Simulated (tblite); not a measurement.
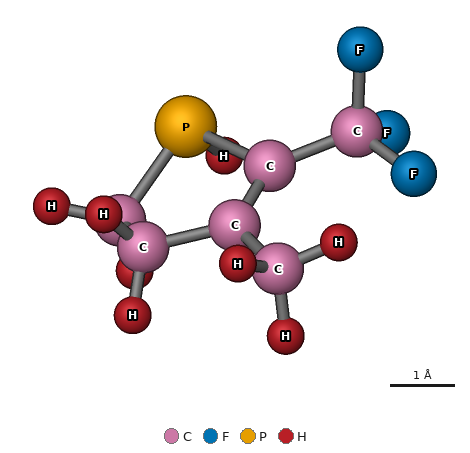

Fig. 1: The starting structure (ball-and-stick view, seen at a tilt). Bond lengths as drawn: C–C 1.36 to 1.53 Å, C–F 1.35 to 1.36 Å, C–H 1.08 to 1.11 Å, C–P 1.85 to 1.91 Å and H–P 1.42 Å.

## Geometry relaxation of C$_{6}$H$_{8}$F$_{3}$P (part 1 of 4)

- system: C$_{6}$H$_{8}$F$_{3}$P, SMILES CC1=C(C(F)(F)F)PCC1
- method: GFN2-xTB geometry optimisation, gas phase (tblite 0.8.0)

## Input
```
{"job": {"kind": "relax", "xc": "GFN2-xTB", "basis": "xTB"}, "charge": 0, "multiplicity": 1}
C     -0.905500    -1.832100     0.166200
C     -0.431800    -0.409300     0.140800
C      0.867400    -0.002700     0.202200
C      2.150600    -0.757000     0.203600
F      1.998400    -2.088000    -0.049900
F      3.019300    -0.290400    -0.719100
F      2.775500    -0.679000     1.411800
P      0.907500     1.903000     0.250900
C     -0.840400     1.962600    -0.363200
C     -1.494300     0.660300     0.107200
H     -0.129900    -2.554400     0.385400
H     -1.358900    -2.090900    -0.799100
H     -1.686900    -1.950700     0.948600
H      1.575200     2.104600    -0.986600
H     -0.842500     2.021300    -1.457200
H     -1.384600     2.842200     0.024800
H     -1.926500     0.782300     1.105400
H     -2.301600     0.384500    -0.583400
```

The first line tells a small driver script what to run in tblite; the rest is the geometry in Å.

Launch command:
```bash
OMP_NUM_THREADS=1 python <driver script> task.json out
```

## What the program printed
```
step      E/eV     max force
  0    -915.23011    2.128
  1    -915.31707    0.936
  2    -915.35229    0.568
  3    -915.36754    0.297
  4    -915.37886    0.290
  5    -915.38585    0.291
  6    -915.39408    0.229
  7    -915.39902    0.153
  8    -915.40212    0.110
  9    -915.40399    0.129
 10    -915.40541    0.115
 11    -915.40651    0.087
 12    -915.40749    0.070
 13    -915.40841    0.084
 14    -915.40933    0.094
 15    -915.41029    0.088
 16    -915.41130    0.080
 17    -915.41219    0.069
 18    -915.41277    0.045
 19    -915.41311    0.040
 20    -915.41341    0.045
 21    -915.41380    0.053
 22    -915.41425    0.052
 23    -915.41464    0.051
 24    -915.41496    0.048
 25    -915.41528    0.038
 26    -915.41565    0.047
 27    -915.41610    0.051
 28    -915.41666    0.064
 29    -915.41740    0.078
 30    -915.41839    0.073
 31    -915.41966    0.080
 32    -915.42101    0.100
 33    -915.42227    0.103
 34    -915.42345    0.089
 35    -915.42461    0.086
 36    -915.42572    0.080
 37    -915.42676    0.085
 38    -915.42774    0.086
 39    -915.42863    0.077
 40    -915.42928    0.065
 41    -915.42966    0.093
 42    -915.43014    0.047
 43    -915.43059    0.046
 44    -915.43106    0.052
 45    -915.43170    0.074
 46    -915.43248    0.086
 47    -915.43353    0.085
 48    -915.43488    0.098
 49    -915.43619    0.093
 50    -915.43746    0.098
 51    -915.43909    0.112
 52    -915.44141    0.129
 53    -915.44453    0.153
 54    -915.44125    0.410
 55    -915.44861    0.286
 56    -915.45139    0.080
 57    -915.45387    0.090
 58    -915.45526    0.369
 59    -915.45900    0.085
 60    -915.46047    0.081
 61    -915.46305    0.122
 62    -915.46405    0.085
 63    -915.46531    0.087
 64    -915.46666    0.079
 65    -915.46783    0.082
 66    -915.46875    0.069
 67    -915.46938    0.064
 68    -915.46967    0.055
 69    -915.46985    0.035
 70    -915.47005    0.035
 71    -915.47032    0.032
 72    -915.47061    0.034
 73    -915.47084    0.046
 74    -915.47102    0.042
 75    -915.47119    0.034
 76    -915.47135    0.032
 77    -915.47148    0.025
 78    -915.47159    0.023
 79    -915.47168    0.022
 80    -915.47175    0.016
 81    -915.47180    0.013
 82    -915.47182    0.010
 83    -915.47183    0.006
```

## Trajectory as extended XYZ (Å, eV, eV/Å), 45 of the 84 frames kept, from step=0 to step=83
```
18
Properties=species:S:1:pos:R:3:forces:R:3 step=0 energy=-915.23011
C    -0.9055   -1.8321    0.1662   -0.6170   0.0290   0.3160
C    -0.4318   -0.4093    0.1408    1.2070  -0.5660   0.2640
C     0.8674   -0.0027    0.2022   -1.6480   1.2360  -0.5330
C     2.1506   -0.7570    0.2036   -0.3310  -0.2800   0.3710
F     1.9984   -2.0880   -0.0499    0.2970   0.6160   0.0580
F     3.0193   -0.2904   -0.7191   -0.2380  -0.1450   0.3410
F     2.7755   -0.6790    1.4118   -0.1410  -0.0390  -0.5960
P     0.9075    1.9030    0.2509    0.8460  -0.6780   0.1230
C    -0.8404    1.9626   -0.3632   -0.3090   0.2060  -0.0670
C    -1.4943    0.6603    0.1072    0.1500  -0.0670  -0.2760
H    -0.1299   -2.5544    0.3854    0.1180   0.0780  -0.0600
H    -1.3589   -2.0909   -0.7991    0.0770   0.0910   0.2250
H    -1.6869   -1.9507    0.9486    0.3650   0.1670  -0.5080
H     1.5752    2.1046   -0.9866   -0.2060  -0.1610   0.1970
H    -0.8425    2.0213   -1.4572   -0.0360  -0.0130   0.1120
H    -1.3846    2.8422    0.0248    0.3050  -0.2980  -0.1230
H    -1.9265    0.7823    1.1054    0.0650  -0.0770  -0.0590
H    -2.3016    0.3845   -0.5834    0.0960  -0.0980   0.2140
18
Properties=species:S:1:pos:R:3:forces:R:3 step=2 energy=-915.35229
C    -0.9157   -1.8327    0.1735    0.2720  -0.1340  -0.0650
C    -0.4198   -0.4278    0.1479   -0.0120   0.2900   0.0420
C     0.8429    0.0336    0.1854   -0.0820  -0.1580  -0.2780
C     2.1339   -0.7586    0.2131   -0.4070   0.3910  -0.0650
F     2.0067   -2.0705   -0.0483   -0.0460   0.1030  -0.0010
F     3.0105   -0.2943   -0.7080   -0.1820   0.0370   0.1300
F     2.7706   -0.6795    1.3950   -0.1000   0.0650  -0.0100
P     0.9310    1.8838    0.2547    0.1150  -0.0570   0.0570
C    -0.8451    1.9656   -0.3643    0.3220  -0.2190   0.0660
C    -1.4871    0.6564    0.1009    0.0820  -0.1430   0.0320
H    -0.1283   -2.5510    0.3831   -0.0030   0.0380  -0.0320
H    -1.3569   -2.0874   -0.7922   -0.0100   0.0650   0.0630
H    -1.6792   -1.9450    0.9359   -0.1550   0.0810   0.0470
H     1.5690    2.0986   -0.9809   -0.0550  -0.1510   0.0260
H    -0.8435    2.0211   -1.4543    0.0070   0.0100   0.0030
H    -1.3759    2.8349    0.0220    0.0930   0.0050   0.0430
H    -1.9232    0.7791    1.1020    0.1280  -0.0890  -0.1340
H    -2.2987    0.3802   -0.5771    0.0340  -0.1330   0.0750
18
Properties=species:S:1:pos:R:3:forces:R:3 step=4 energy=-915.37886
C    -0.9085   -1.8348    0.1742   -0.0180   0.0640   0.0430
C    -0.4222   -0.4251    0.1512   -0.0070  -0.0070  -0.0610
C     0.8360    0.0383    0.1671   -0.0450  -0.1300  -0.0420
C     2.1118   -0.7430    0.2126    0.1020  -0.0490  -0.0670
F     2.0051   -2.0591   -0.0479   -0.1870   0.0320  -0.0110
F     2.9982   -0.2916   -0.6991   -0.0700   0.2090  -0.0730
F     2.7619   -0.6749    1.3898   -0.2160   0.1640   0.1040
P     0.9432    1.8761    0.2588   -0.0400   0.0530   0.0140
C    -0.8315    1.9574   -0.3610    0.0940  -0.0140   0.0300
C    -1.4811    0.6494    0.0997   -0.0210   0.0450  -0.0190
H    -0.1254   -2.5502    0.3814    0.0930  -0.0570   0.0160
H    -1.3567   -2.0832   -0.7876    0.0020   0.0300  -0.0180
H    -1.6831   -1.9389    0.9331   -0.0190   0.0420  -0.0050
H     1.5648    2.0887   -0.9784    0.0300  -0.1030  -0.0470
H    -0.8428    2.0213   -1.4526    0.0760  -0.0220   0.0590
H    -1.3667    2.8309    0.0231    0.1570  -0.1000   0.0380
H    -1.9159    0.7735    1.0953    0.0530  -0.0530   0.0390
H    -2.2959    0.3716   -0.5716    0.0150  -0.1040   0.0010
18
Properties=species:S:1:pos:R:3:forces:R:3 step=6 energy=-915.39408
C    -0.9043   -1.8338    0.1771   -0.0980  -0.0460   0.0110
C    -0.4256   -0.4248    0.1492    0.0430  -0.1250  -0.0650
C     0.8300    0.0354    0.1519    0.0100   0.1070   0.1100
C     2.1018   -0.7346    0.2081    0.1010  -0.1010  -0.0020
F     1.9917   -2.0494   -0.0486   -0.0610  -0.0350  -0.0380
F     2.9851   -0.2749   -0.6981    0.0480   0.1490  -0.0990
F     2.7400   -0.6599    1.3931   -0.1800   0.1320   0.0510
P     0.9500    1.8726    0.2621    0.0040  -0.0600  -0.0630
C    -0.8166    1.9505   -0.3571   -0.1250   0.0340  -0.0330
C    -1.4781    0.6472    0.0978   -0.0340   0.0250   0.0000
H    -0.1183   -2.5523    0.3812   -0.0370   0.0360   0.0200
H    -1.3561   -2.0780   -0.7851    0.0250  -0.0070  -0.0140
H    -1.6869   -1.9317    0.9309    0.0550   0.0000  -0.0040
H     1.5640    2.0743   -0.9798    0.0580  -0.0520  -0.0390
H    -0.8363    2.0197   -1.4474    0.1120  -0.0310   0.0200
H    -1.3492    2.8218    0.0271    0.0900  -0.0070   0.0780
H    -1.9070    0.7658    1.0938   -0.0070  -0.0070   0.1080
H    -2.2930    0.3584   -0.5678   -0.0040  -0.0130  -0.0420
18
Properties=species:S:1:pos:R:3:forces:R:3 step=8 energy=-915.40212
C    -0.9055   -1.8357    0.1782   -0.0230  -0.0250  -0.0380
C    -0.4255   -0.4284    0.1445    0.0060  -0.0190  -0.0080
C     0.8276    0.0360    0.1491    0.0020   0.0370   0.0630
C     2.1000   -0.7325    0.2042   -0.0470   0.0530  -0.0090
F     1.9812   -2.0459   -0.0514    0.0990   0.0210  -0.0380
F     2.9800   -0.2578   -0.7021    0.0320  -0.0170   0.0320
F     2.7179   -0.6440    1.3982   -0.0560   0.0370  -0.0230
P     0.9533    1.8684    0.2603    0.0220  -0.0400  -0.0620
C    -0.8132    1.9469   -0.3559   -0.0730  -0.0090   0.0010
C    -1.4784    0.6460    0.0977   -0.0120  -0.0580   0.0360
H    -0.1167   -2.5518    0.3824   -0.0760   0.0250   0.0240
H    -1.3547   -2.0758   -0.7850    0.0010  -0.0510  -0.0330
H    -1.6873   -1.9279    0.9308    0.0220  -0.0240   0.0300
H     1.5671    2.0628   -0.9831    0.0530  -0.0350  -0.0340
H    -0.8263    2.0172   -1.4442    0.0670  -0.0150  -0.0370
H    -1.3348    2.8176    0.0345    0.0020   0.0790   0.0770
H    -1.9020    0.7610    1.0983   -0.0090   0.0000   0.0370
H    -2.2915    0.3504   -0.5680   -0.0090   0.0430  -0.0180
18
Properties=species:S:1:pos:R:3:forces:R:3 step=9 energy=-915.40399
C    -0.9067   -1.8366    0.1775    0.0000   0.0000  -0.0370
C    -0.4250   -0.4300    0.1429   -0.0240   0.0220   0.0120
C     0.8272    0.0368    0.1508   -0.0230  -0.0210   0.0050
C     2.0994   -0.7314    0.2031   -0.0590   0.0720  -0.0120
F     1.9811   -2.0450   -0.0531    0.1160   0.0460  -0.0320
F     2.9801   -0.2541   -0.7028    0.0140  -0.0440   0.0640
F     2.7114   -0.6394    1.3991   -0.0110   0.0110  -0.0220
P     0.9542    1.8667    0.2581    0.0080   0.0010  -0.0390
C    -0.8148    1.9462   -0.3558   -0.0120  -0.0090   0.0190
C    -1.4790    0.6446    0.0986   -0.0070  -0.0380   0.0280
H    -0.1183   -2.5511    0.3833   -0.0510  -0.0040   0.0230
H    -1.3544   -2.0768   -0.7860   -0.0110  -0.0570  -0.0330
H    -1.6866   -1.9278    0.9316    0.0030  -0.0230   0.0270
H     1.5694    2.0596   -0.9849    0.0450  -0.0380  -0.0380
H    -0.8222    2.0161   -1.4444    0.0320  -0.0080  -0.0200
H    -1.3316    2.8186    0.0382   -0.0060   0.0580   0.0490
H    -1.9013    0.7600    1.1007   -0.0040  -0.0090   0.0040
H    -2.2916    0.3498   -0.5687   -0.0100   0.0410   0.0020
18
Properties=species:S:1:pos:R:3:forces:R:3 step=11 energy=-915.40651
C    -0.9090   -1.8376    0.1752   -0.0040   0.0020  -0.0050
C    -0.4262   -0.4314    0.1417   -0.0520   0.0260   0.0130
C     0.8249    0.0373    0.1524   -0.0390  -0.0420  -0.0660
C     2.0965   -0.7273    0.2014    0.0060   0.0140   0.0060
F     1.9871   -2.0413   -0.0568    0.0700   0.0260  -0.0170
F     2.9810   -0.2511   -0.7003    0.0110   0.0040   0.0410
F     2.7027   -0.6328    1.3994    0.0260   0.0000   0.0190
P     0.9557    1.8649    0.2536   -0.0050   0.0370  -0.0050
C    -0.8172    1.9455   -0.3546    0.0530   0.0190   0.0250
C    -1.4803    0.6420    0.1007   -0.0100   0.0480  -0.0050
H    -0.1224   -2.5509    0.3858    0.0040  -0.0350   0.0100
H    -1.3546   -2.0810   -0.7889   -0.0170  -0.0430  -0.0070
H    -1.6855   -1.9288    0.9334   -0.0160  -0.0140  -0.0070
H     1.5747    2.0531   -0.9894    0.0200  -0.0430  -0.0340
H    -0.8157    2.0144   -1.4448   -0.0260   0.0040   0.0380
H    -1.3275    2.8221    0.0449    0.0040  -0.0140  -0.0120
H    -1.9007    0.7581    1.1038   -0.0090  -0.0160  -0.0170
H    -2.2922    0.3512   -0.5693   -0.0170   0.0280   0.0230
18
Properties=species:S:1:pos:R:3:forces:R:3 step=13 energy=-915.40841
C    -0.9112   -1.8389    0.1733   -0.0170  -0.0190   0.0210
C    -0.4306   -0.4315    0.1414   -0.0080  -0.0160  -0.0210
C     0.8205    0.0361    0.1485    0.0060   0.0040  -0.0440
C     2.0941   -0.7229    0.2007    0.0560  -0.0400   0.0170
F     1.9968   -2.0364   -0.0610    0.0060  -0.0300   0.0030
F     2.9824   -0.2476   -0.6953    0.0280   0.0790  -0.0040
F     2.6969   -0.6272    1.4009    0.0060   0.0050   0.0360
P     0.9576    1.8649    0.2494    0.0270  -0.0170  -0.0060
C    -0.8155    1.9462   -0.3519    0.0220   0.0250   0.0080
C    -1.4819    0.6432    0.1019   -0.0060   0.0520  -0.0120
H    -0.1255   -2.5528    0.3882    0.0190  -0.0110  -0.0090
H    -1.3558   -2.0874   -0.7911   -0.0070  -0.0190   0.0270
H    -1.6858   -1.9305    0.9340   -0.0280  -0.0120  -0.0300
H     1.5800    2.0444   -0.9952   -0.0100  -0.0340  -0.0120
H    -0.8124    2.0134   -1.4423   -0.0500   0.0190   0.0390
H    -1.3234    2.8237    0.0495    0.0050  -0.0240  -0.0300
H    -1.9009    0.7555    1.1053   -0.0230   0.0050   0.0020
H    -2.2940    0.3543   -0.5679   -0.0270   0.0320   0.0140
18
Properties=species:S:1:pos:R:3:forces:R:3 step=15 energy=-915.41029
C    -0.9141   -1.8415    0.1725   -0.0010  -0.0090   0.0160
C    -0.4356   -0.4319    0.1395    0.0460  -0.0300  -0.0360
C     0.8167    0.0339    0.1412    0.0480   0.0000   0.0150
C     2.0951   -0.7204    0.2008    0.0270  -0.0190  -0.0040
F     2.0076   -2.0336   -0.0650   -0.0080  -0.0300   0.0220
F     2.9858   -0.2382   -0.6899    0.0190   0.0760   0.0090
F     2.6913   -0.6212    1.4050   -0.0220  -0.0070   0.0020
P     0.9618    1.8634    0.2447    0.0460  -0.0740  -0.0130
C    -0.8117    1.9482   -0.3484   -0.0270  -0.0090  -0.0050
C    -1.4837    0.6473    0.1027    0.0130  -0.0340   0.0090
H    -0.1274   -2.5555    0.3900    0.0090   0.0280  -0.0160
H    -1.3576   -2.0955   -0.7914    0.0010   0.0000   0.0350
H    -1.6888   -1.9332    0.9326   -0.0350  -0.0110  -0.0230
H     1.5846    2.0326   -1.0023   -0.0320  -0.0140  -0.0010
H    -0.8129    2.0140   -1.4373   -0.0420   0.0310  -0.0150
H    -1.3192    2.8244    0.0523   -0.0070   0.0240  -0.0030
H    -1.9026    0.7533    1.1067   -0.0150   0.0310   0.0090
H    -2.2980    0.3602   -0.5655   -0.0200   0.0470  -0.0020
18
Properties=species:S:1:pos:R:3:forces:R:3 step=17 energy=-915.41219
C    -0.9170   -1.8445    0.1728    0.0160   0.0110  -0.0030
C    -0.4378   -0.4339    0.1351    0.0280  -0.0120  -0.0050
C     0.8160    0.0302    0.1347    0.0220  -0.0410   0.0360
C     2.0986   -0.7194    0.2006   -0.0230   0.0220  -0.0170
F     2.0188   -2.0327   -0.0676    0.0170   0.0120   0.0160
F     2.9910   -0.2234   -0.6831   -0.0040   0.0070   0.0410
F     2.6849   -0.6162    1.4096   -0.0210  -0.0260  -0.0220
P     0.9685    1.8574    0.2389   -0.0050  -0.0480  -0.0100
C    -0.8093    1.9498   -0.3449   -0.0250  -0.0290  -0.0100
C    -1.4848    0.6497    0.1041    0.0220  -0.0640   0.0130
H    -0.1285   -2.5566    0.3909    0.0060   0.0330  -0.0020
H    -1.3597   -2.1042   -0.7894    0.0010   0.0120   0.0050
H    -1.6946   -1.9369    0.9296   -0.0160   0.0020  -0.0020
H     1.5871    2.0197   -1.0101   -0.0340   0.0040  -0.0170
H    -0.8172    2.0171   -1.4331   -0.0220   0.0280  -0.0420
H    -1.3156    2.8266    0.0547    0.0060   0.0310   0.0290
H    -1.9056    0.7534    1.1085    0.0230   0.0260  -0.0050
H    -2.3035    0.3703   -0.5629    0.0100   0.0320  -0.0040
```

Timing: the GFN2-xTB geometry optimisation behind this (18 atoms in its input) took 0.69 s of wall time on one thread of Arm Neoverse V1, with a peak memory of 0.18 GiB. The host was shared, so the time is rough.
